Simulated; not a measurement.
Geometry relaxation of SnH$_{3}$ClO

SnH$_{3}$ClO, computed with RKS B3LYP-D4/def2-SVP.

The input holds or restrains some coordinates. It belongs to a series of runs on one base structure; here: pulled along the bonds that form and break, towards end B. Figures and captions count atoms from 1; the log counts them from 0 in places.

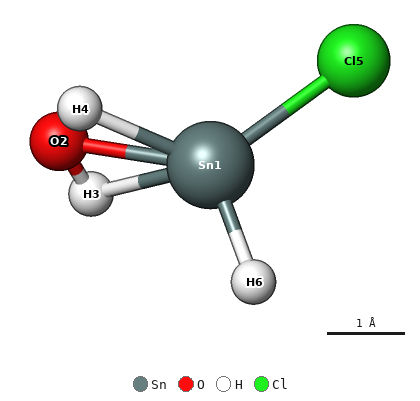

*The input geometry (ball-and-stick view, seen at a tilt; atoms are numbered from 1 in the order of the input). Sticks mark near contacts.*

Bond lengths as drawn: Cl–Sn 2.41 Å, H–O 1.01 Å, H–Sn 1.74 to 2.13 Å and O–Sn 2.16 Å.

Input file
```yaml
crystal:
  periodic: [false, false, false]
  atoms:
    - { symbol: Sn, position_ang: [0.0, 0.0, 0.0] }
    - { symbol: O, position_ang: [1.2811, 0.0, 1.739] }
    - { symbol: H, position_ang: [0.3715, -0.2814, 2.0762] }
    - { symbol: H, position_ang: [1.8761, 0.0, 0.4941] }
    - { symbol: Cl, position_ang: [-1.1351, 1.9666, -0.8025] }
    - { symbol: H, position_ang: [-0.8195, -1.4198, -0.5794] }
basis:
  gaussian: { orbitals: def2-SVP }
hamiltonian:
  xc: b3lyp
  dispersion: d4
relax:
  f_tol: 0.15
  max_steps: 25
  restrain:
    - { distance: [1, 3], at: 1.01, k: 30.0 }
    - { distance: [0, 1], at: 3.16, k: 30.0 }
    - { distance: [0, 3], at: 2.94, k: 30.0 }
```

Hardware: 1 thread of AMD EPYC (Zen 3), 32 GiB of memory available, shared host.

Launched with:
```bash
dft run input.yaml --threads 1 --pin off --max-ram 2048MiB --backend cpu --events-out ev --progress --plain --runs-dir out
```

What the program printed
```
The last accepted step is kept in [file] (removed where the run ends without a failure and the disk answers)
Engine: dft, x86_64-unknown-linux-gnu
Functional definition: B3LYP
  parameter a0 = 0.2
  parameter ax = 0.72
  parameter ac = 0.81
  exchange = (1 - a0 - ax)*slater_x + ax*b88_x + a0*exact_x
  correlation = (1 - ac)*vwn_rpa_c + ac*lyp_c
843 factors; integrals over basis functions are off by at most 4.5e-4 eV
mean field evaluation 1: about -20437.1302 eV, gradient 5.7e1 eV
mean field evaluation 2: about -20349.1540 eV, gradient 1.8e2 eV
mean field evaluation 4: about -20442.4217 eV, gradient 1.9e1 eV
mean field evaluation 8: about -20443.6053 eV, gradient 3.8e-1 eV
mean field evaluation 16: about -20443.6058 eV, gradient 8.0e-5 eV
mean field -20443.60581190 eV, -751.2886564135 hartree, gradient 8.0e-5 eV, S^2 0.000000; 0 other end points of the search recorded, 0 dependent functions left out
the calculation of the forces begins
reference -20443.60604495 eV, -751.2886649782 hartree; 25, 25 occupied and 48, 48 virtual orbitals, 843 factors
relax step   1: F+E_penalty+E_count = -20443.77534838 eV  Δ(F+E_penalty+E_count) = +0.000e0 eV  max|allowed force component| = 3.932e0 eV/Å  E_restraint = 32.05069823 eV  max|allowed force component, restraints' pulls added| = 4.416e1 eV/Å  Δτ_max = 0.0000 Å  (27 SCF iters, accepted)
  distance O 1 - H 3 = 1.3798 Å
  distance Sn 0 - O 1 = 2.1599 Å
  distance Sn 0 - H 3 = 1.9401 Å
these checks for a lower state are left out or cut short: starts, cluster_reference, orbital_swaps, neighbouring_geometries, increment
843 factors; integrals over basis functions are off by at most 4.5e-4 eV
mean field -20443.37095795 eV, -751.2800256903 hartree, gradient 8.1e-6 eV, S^2 0.000000; 0 other end points of the search recorded, 0 dependent functions left out
[... from here on the field's lines of each further geometry are left out, up to the last ...]
relax step   2: F+E_penalty+E_count = -20443.55844215 eV  Δ(F+E_penalty+E_count) = +2.169e-1 eV  max|allowed force component| = 4.035e0 eV/Å  E_restraint = 17.81348141 eV  max|allowed force component, restraints' pulls added| = 3.018e1 eV/Å  Δτ_max = 0.1950 Å  (39 SCF iters, accepted)
relax step   3: F+E_penalty+E_count = -20443.74782116 eV  Δ(F+E_penalty+E_count) = -1.894e-1 eV  max|allowed force component| = 4.472e0 eV/Å  E_restraint = 6.91096906 eV  max|allowed force component, restraints' pulls added| = 1.661e1 eV/Å  Δτ_max = 0.1962 Å  (37 SCF iters, accepted)
relax step   4: F+E_penalty+E_count = -20444.75564653 eV  Δ(F+E_penalty+E_count) = -1.008e0 eV  max|allowed force component| = 4.735e0 eV/Å  E_restraint = 0.86938774 eV  max|allowed force component, restraints' pulls added| = 7.181e0 eV/Å  Δτ_max = 0.1949 Å  (30 SCF iters, accepted)
relax step   5: F+E_penalty+E_count = -20446.52784979 eV  Δ(F+E_penalty+E_count) = -1.772e0 eV  max|allowed force component| = 3.347e0 eV/Å  E_restraint = 0.02392771 eV  max|allowed force component, restraints' pulls added| = 3.347e0 eV/Å  Δτ_max = 0.1931 Å  (28 SCF iters, accepted)
relax step   6: F+E_penalty+E_count = -20447.26279180 eV  Δ(F+E_penalty+E_count) = -7.349e-1 eV  max|allowed force component| = 1.070e0 eV/Å  E_restraint = 0.02868432 eV  max|allowed force component, restraints' pulls added| = 1.021e0 eV/Å  Δτ_max = 0.1945 Å  (29 SCF iters, accepted)
relax step   7: F+E_penalty+E_count = -20447.48302744 eV  Δ(F+E_penalty+E_count) = -2.202e-1 eV  max|allowed force component| = 1.654e0 eV/Å  E_restraint = 0.02640383 eV  max|allowed force component, restraints' pulls added| = 2.750e0 eV/Å  Δτ_max = 0.1977 Å  (30 SCF iters, accepted)
relax step   8: F+E_penalty+E_count = -20447.61598650 eV  Δ(F+E_penalty+E_count) = -1.330e-1 eV  max|allowed force component| = 1.855e0 eV/Å  E_restraint = 0.01485703 eV  max|allowed force component, restraints' pulls added| = 1.843e0 eV/Å  Δτ_max = 0.1910 Å  (30 SCF iters, accepted)
relax step   9: F+E_penalty+E_count = -20447.75345469 eV  Δ(F+E_penalty+E_count) = -1.375e-1 eV  max|allowed force component| = 1.181e0 eV/Å  E_restraint = 0.03507496 eV  max|allowed force component, restraints' pulls added| = 1.795e0 eV/Å  Δτ_max = 0.1951 Å  (28 SCF iters, accepted)
relax step  10: F+E_penalty+E_count = -20447.86865368 eV  Δ(F+E_penalty+E_count) = -1.152e-1 eV  max|allowed force component| = 7.188e-1 eV/Å  E_restraint = 0.01319948 eV  max|allowed force component, restraints' pulls added| = 6.002e-1 eV/Å  Δτ_max = 0.2000 Å  (28 SCF iters, accepted)
relax step  11: F+E_penalty+E_count = -20447.92493866 eV  Δ(F+E_penalty+E_count) = -5.628e-2 eV  max|allowed force component| = 9.136e-1 eV/Å  E_restraint = 0.01360502 eV  max|allowed force component, restraints' pulls added| = 2.034e-1 eV/Å  Δτ_max = 0.2000 Å  (26 SCF iters, accepted)
relax step  12: F+E_penalty+E_count = -20447.93556533 eV  Δ(F+E_penalty+E_count) = -1.063e-2 eV  max|allowed force component| = 9.781e-1 eV/Å  E_restraint = 0.01553010 eV  max|allowed force component, restraints' pulls added| = 3.227e-1 eV/Å  Δτ_max = 0.1711 Å  (27 SCF iters, accepted)
the calculation of the forces begins
reference -20447.76421026 eV, -751.4414747348 hartree; 25, 25 occupied and 48, 48 virtual orbitals, 843 factors
relax step  13: F+E_penalty+E_count = -20447.94005223 eV  Δ(F+E_penalty+E_count) = -4.487e-3 eV  max|allowed force component| = 1.033e0 eV/Å  E_restraint = 0.01604184 eV  max|allowed force component, restraints' pulls added| = 2.276e-2 eV/Å  Δτ_max = 0.0687 Å  (27 SCF iters, accepted)
  distance O 1 - H 3 = 0.9849 Å
  distance Sn 0 - O 1 = 3.1410 Å
  distance Sn 0 - H 3 = 2.9487 Å
```

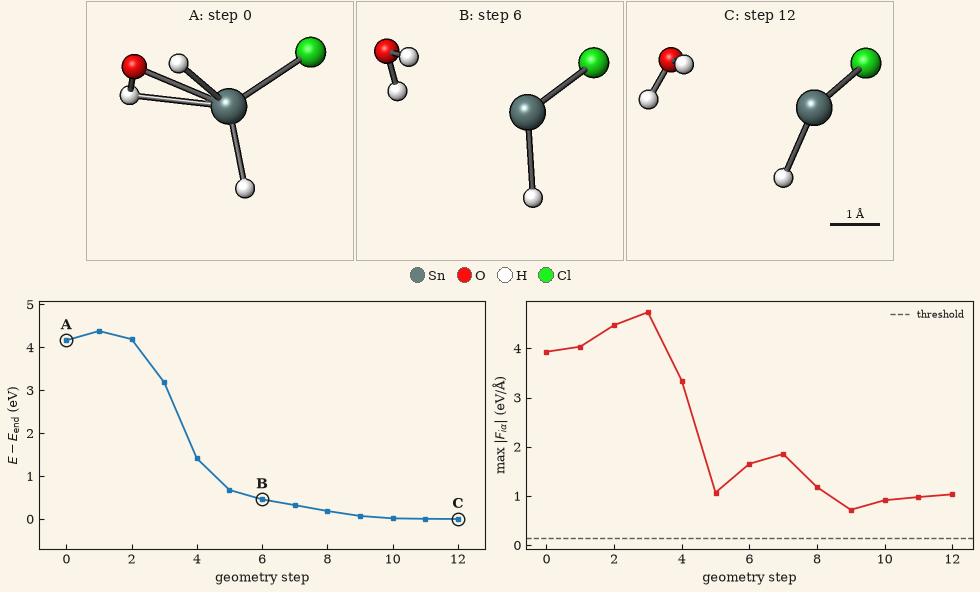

*Frames of the restrained relaxation (ball-and-stick view, seen at a tilt) above the curves, on which the letters mark them (the first geometry is step 0 here and step 1 in the log).*

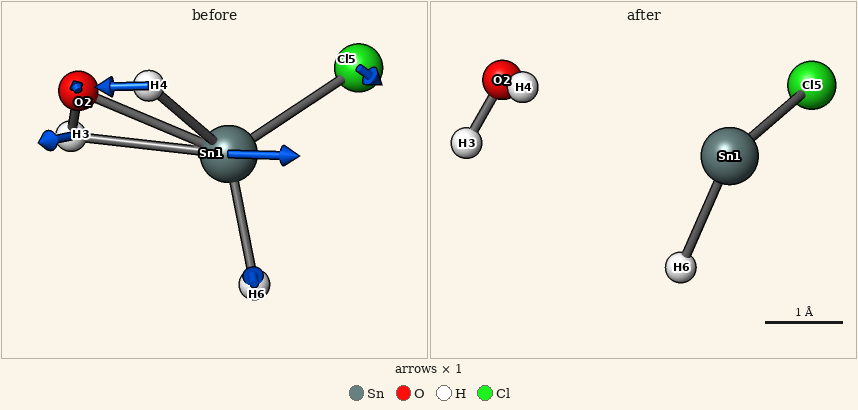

*Before (left) and after (right) the restrained relaxation, at one scale (ball-and-stick view, seen at a tilt). The blue arrows give the displacements, at true length.*

The largest move after the best rigid fit is that of Sn1, 1.04 Å. Largest moves by element: Sn 1.04 Å, H 0.74 Å, Cl 0.45 Å, O 0.19 Å. Among the contacts that change: Sn1–H3 2.128 → 3.469 Å, Sn1–H4 1.940 → 2.949 Å, Sn1–O2 2.160 → 3.141 Å, O2–H4 1.380 → 0.985 Å. New bonds form: O2–H4 (1.38 → 0.98 Å). Bonds break: Sn1–H4 (1.94 → 2.95 Å), Sn1–O2 (2.16 → 3.14 Å). Among the angles that change: Cl5–Sn1–H6 109.5° → 95.1°. After 12 geometry steps the energy has fallen by 4.165 eV. The largest force component goes from 3.9 to 1 eV/Å. (Atoms are counted from 1 in the order of the input.)

```
843 factors; integrals over basis functions are off by at most 8.1e-4 eV
mean field -20447.76398278 eV, -751.4414663751 hartree, gradient 6.4e-6 eV, S^2 0.000000; 1 other end points of the search recorded, 0 dependent functions left out
the calculation of the forces begins
reference -20447.76421026 eV, -751.4414747348 hartree; 25, 25 occupied and 48, 48 virtual orbitals, 843 factors
Total energy: -20447.94027971 eV, -751.4479451676 hartree
Atom 0 at     0.010932     0.106323    -1.025122 Å, force     0.071096     0.017951     0.312998 eV/Å
Atom 1 at     1.314725     0.167982     1.831801 Å, force     0.261211    -0.235699    -1.033245 eV/Å
Atom 2 at     0.969733    -0.649128     2.221611 Å, force    -0.009294    -0.009341    -0.000497 eV/Å
Atom 3 at     1.968067    -0.147469     1.165771 Å, force    -0.320765     0.210794     0.707782 eV/Å
Atom 4 at    -1.601744     1.900159    -0.986566 Å, force    -0.008483    -0.006465     0.011151 eV/Å
Atom 5 at    -1.087613    -1.112466    -0.280096 Å, force     0.006236     0.022759     0.001812 eV/Å
Dipole moment:     0.622382    -0.706337     0.061377 e Å
```

Trajectory as extended XYZ (Å, eV, eV/Å), 13 frames, from step=1 to step=13
```
6
Properties=species:S:1:pos:R:3:forces:R:3 step=1 energy=-20443.77535
Sn    0.0000    0.0000    0.0000    2.6470   0.7720  -3.9319
O     1.2811    0.0000    1.7390   -1.6786   0.2549   2.3481
H     0.3715   -0.2814    2.0762    1.6626  -0.4326   1.1727
H     1.8761    0.0000    0.4941   -1.3161  -0.2895  -0.8190
Cl   -1.1351    1.9666   -0.8025   -0.4449  -0.0632   0.4929
H    -0.8195   -1.4198   -0.5794   -0.8700  -0.2415   0.7372
6
Properties=species:S:1:pos:R:3:forces:R:3 step=2 energy=-20443.55844
Sn   -0.1484    0.0033   -0.1264    4.0350   0.7541  -1.6325
O     1.3467   -0.0014    1.7864    0.1299   0.2582   0.2352
H     0.3885   -0.2811    2.0797    2.3820  -0.1328  -0.7171
H     1.9540   -0.0014    0.5669   -3.0401  -0.4723   2.4119
Cl   -1.1403    1.9700   -0.8020   -1.5197   1.3178  -0.2519
H    -0.8264   -1.4241   -0.5773   -1.9871  -1.7249  -0.0455
6
Properties=species:S:1:pos:R:3:forces:R:3 step=3 energy=-20443.74782
Sn   -0.2919    0.0094   -0.2600    4.4724   0.2515   0.3469
O     1.4506   -0.0021    1.8207    0.4564  -0.2823  -0.8659
H     0.4196   -0.2779    2.0592    3.8521   0.5743  -1.9204
H     2.0044   -0.0070    0.6989   -3.7449  -0.4347   4.3354
Cl   -1.1595    1.9895   -0.8090   -2.3759   2.7736  -1.0234
H    -0.8491   -1.4465   -0.5825   -2.6601  -2.8824  -0.8725
6
Properties=species:S:1:pos:R:3:forces:R:3 step=4 energy=-20444.75565
Sn   -0.4155    0.0091   -0.3911    4.5323   0.0460   1.2226
O     1.5741   -0.0120    1.8603   -1.2896  -0.6129  -0.4451
H     0.4936   -0.2618    2.0119    4.7353   0.8986  -1.7664
H     2.0374   -0.0161    0.8907   -2.9702  -0.3152   3.0406
Cl   -1.2115    2.0484   -0.8361   -2.3714   2.8134  -1.0628
H    -0.9041   -1.5021   -0.6084   -2.6364  -2.8298  -0.9889
6
Properties=species:S:1:pos:R:3:forces:R:3 step=5 energy=-20446.52785
Sn   -0.3666    0.0042   -0.4838    2.5321   0.1828   0.2780
O     1.6467   -0.0113    1.9585   -1.7007  -0.4338   0.3367
H     0.6304   -0.2464    1.9492    3.3471   0.5992  -0.6498
H     2.0872   -0.0352    1.0715   -1.4021  -0.1817   0.7896
Cl   -1.3463    2.1089   -0.8921   -1.1798   0.5481  -0.3477
H    -1.0773   -1.5547   -0.6759   -1.5966  -0.7145  -0.4069
6
Properties=species:S:1:pos:R:3:forces:R:3 step=6 energy=-20447.26279
Sn   -0.2227    0.0044   -0.5541    0.5657  -0.0303  -0.3383
O     1.6572    0.0110    2.0336    0.2023   0.0127  -0.3616
H     0.7218   -0.2571    1.9128    1.0045   0.0393  -0.1821
H     2.1447   -0.0524    1.1726   -1.0697  -0.0920   0.9087
Cl   -1.4677    2.0595   -0.9198   -0.2820  -0.3971   0.0017
H    -1.2592   -1.5000   -0.7177   -0.4209   0.4674  -0.0283
6
Properties=species:S:1:pos:R:3:forces:R:3 step=7 energy=-20447.48303
Sn   -0.1047    0.0113   -0.6252   -0.4012  -0.0402  -0.4341
O     1.6452    0.1412    2.0494   -0.0577  -0.8674  -1.6539
H     0.7910   -0.3576    1.9495    1.2688   0.3786   0.2404
H     2.1879   -0.1259    1.2342   -1.1864   0.4053   1.6490
Cl   -1.5651    1.9419   -0.9400    0.1482  -0.3829   0.0821
H    -1.3803   -1.3455   -0.7405    0.2283   0.5065   0.1164
6
Properties=species:S:1:pos:R:3:forces:R:3 step=8 energy=-20447.61599
Sn   -0.0927    0.0211   -0.6860    0.0121  -0.0588  -0.3037
O     1.6115    0.2284    1.9854   -1.2943  -1.8546  -0.7445
H     0.8733   -0.4689    2.0812    1.6983   1.3703   0.0285
H     2.1472   -0.1499    1.2418   -0.4657   0.3933   0.8250
Cl   -1.5776    1.9029   -0.9568   -0.0168  -0.0616   0.0510
H    -1.3876   -1.2684   -0.7381    0.0665   0.2114   0.1437
6
Properties=species:S:1:pos:R:3:forces:R:3 step=9 energy=-20447.75345
Sn   -0.0860    0.0300   -0.7637   -0.0262  -0.0257  -0.1842
O     1.5608    0.2405    1.9468   -0.9325  -1.1807  -0.0957
H     0.9870   -0.5254    2.2292    0.8850   0.9673  -0.2303
H     2.1026   -0.1466    1.2338   -0.0672   0.1254   0.3053
Cl   -1.5916    1.9098   -0.9804    0.0284  -0.0800   0.0553
H    -1.3987   -1.2428   -0.7383    0.1125   0.1936   0.1495
6
Properties=species:S:1:pos:R:3:forces:R:3 step=10 energy=-20447.86865
Sn   -0.0175    0.0540   -0.8819   -0.1957  -0.0049   0.0811
O     1.4380    0.2035    1.9186   -0.0966  -0.5930  -0.7188
H     1.0591   -0.6278    2.2663    0.2462   0.3334  -0.0887
H     2.0550   -0.0978    1.2152   -0.2827   0.1811   0.6127
Cl   -1.6055    1.8708   -1.0167    0.0924   0.0515   0.0157
H    -1.3550   -1.1374   -0.5740    0.2365   0.0318   0.0981
6
Properties=species:S:1:pos:R:3:forces:R:3 step=11 energy=-20447.92494
Sn   -0.0007    0.0841   -0.9731   -0.0758  -0.0141   0.2701
O     1.3392    0.1700    1.8721    0.1837  -0.4146  -0.9136
H     1.0788   -0.6735    2.2819    0.0655   0.1795  -0.0835
H     1.9980   -0.0953    1.1893   -0.3456   0.1947   0.7026
Cl   -1.6033    1.8883   -1.0282    0.0403   0.0444  -0.0003
H    -1.2379   -1.1081   -0.4146    0.1319   0.0101   0.0247
6
Properties=species:S:1:pos:R:3:forces:R:3 step=12 energy=-20447.93556
Sn    0.0070    0.0987   -1.0133   -0.0506  -0.0795   0.3815
O     1.2972    0.1600    1.8471    0.2665  -0.5106  -0.9781
H     1.0190   -0.6970    2.2207    0.0667   0.2781  -0.1138
H     1.9734   -0.0930    1.1738   -0.3980   0.2092   0.7655
Cl   -1.5906    1.9080   -1.0206    0.0072  -0.0103   0.0095
H    -1.1320   -1.1114   -0.2803    0.1082   0.1131  -0.0647
6
Properties=species:S:1:pos:R:3:forces:R:3 step=13 energy=-20447.94005
Sn    0.0109    0.1063   -1.0251    0.0711   0.0180   0.3130
O     1.3147    0.1680    1.8318    0.2612  -0.2357  -1.0332
H     0.9697   -0.6491    2.2216   -0.0093  -0.0093  -0.0005
H     1.9681   -0.1475    1.1658   -0.3208   0.2108   0.7078
Cl   -1.6017    1.9002   -0.9866   -0.0085  -0.0065   0.0112
H    -1.0876   -1.1125   -0.2801    0.0062   0.0228   0.0018
```

Key numbers

```tsv
quantity	value
outcome	converged under the restraints of the input
total energy	−20447.9403 eV
mean-field energy	−20447.7642 eV
largest force (length of the vector) at the end, held atoms and coordinates included	1.092 eV/Å
wall time	48 s
peak memory	0.16 GiB
```
